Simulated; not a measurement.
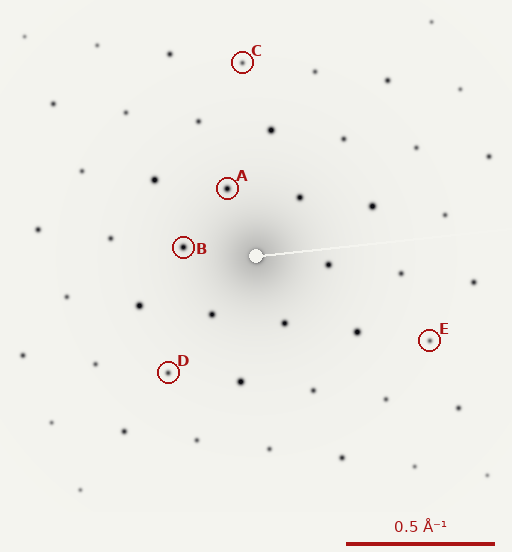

Kinematic zone-axis pattern, calculated for 120 keV electrons with B = 1 Å². The zone axis points towards the electron source and the pattern is seen from the source side.

Crystal: RaSe, space group P6_3/mmc (No. 194), a = 4.66 Å, c = 8.19 Å (hexagonal axes). Structure: coordinates from a relaxation at fixed volume with DFT PBEsol, scalar-relativistic, plane waves, PAW; the starting structure was generated, so it need not be a known form of this composition.

Spot A is indexed -1 0 0 and spot B 0 -1 0.

Q: Give hkl for C, D, E.

A: C = 3A − B = -3 1 0 (d = 1.524 Å). D = −2A + 2B = 2 -2 0 (d = 2.016 Å). E = −A − 2B = 1 2 0 (d = 1.524 Å).

Q: Give [uvw].

A: The cross product of A and B is parallel to [001]; every spot obeys hu + kv + lw = 0.

Q: What are the spacings of A and B and the angle between them?

A: d(A) = 4.033 Å, d(B) = 4.033 Å, and the angle is 60.0°.

Run time: the PBEsol fixed-volume relaxation behind this (4 atoms in its input) took 13 s of wall time on 4 threads of AMD EPYC 7R43 (Zen 3), with a peak memory of 1 GiB. The host was shared, so the time is rough. The program was a development build.
